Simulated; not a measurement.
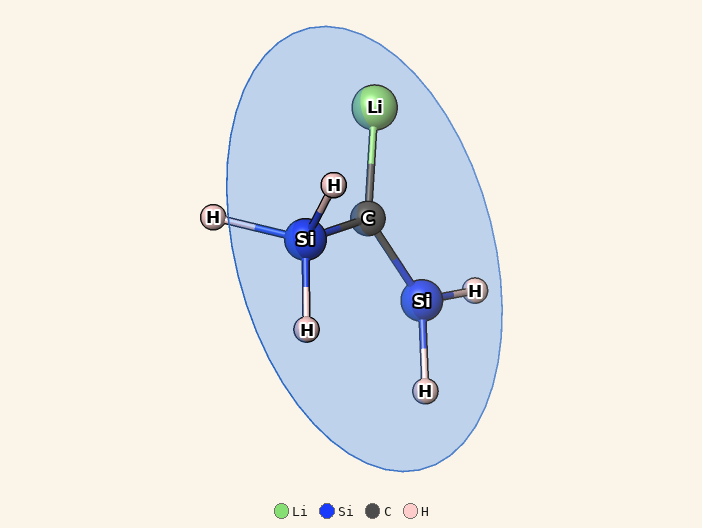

All proper rotation axes (lines) and mirror planes (discs) of the structure are drawn in. Distant atoms are faded towards the background colour. The geometry was computed by an optimisation with PBE0-D4/def2-TZVP. No frequency run is at hand to confirm it as a minimum.

Name the symmetry elements and the point group.

Answer. It has 1 mirror plane. Point group Cs. The group has 2 operations. The geometry is achiral, and symmetry allows a dipole moment.

Run time: the PBE0-D4/def2-TZVP run behind this (9 atoms in its input) took 25 s of wall time on 2 threads of Arm Neoverse V1. The host was shared, so the time is rough. The program was a development build.
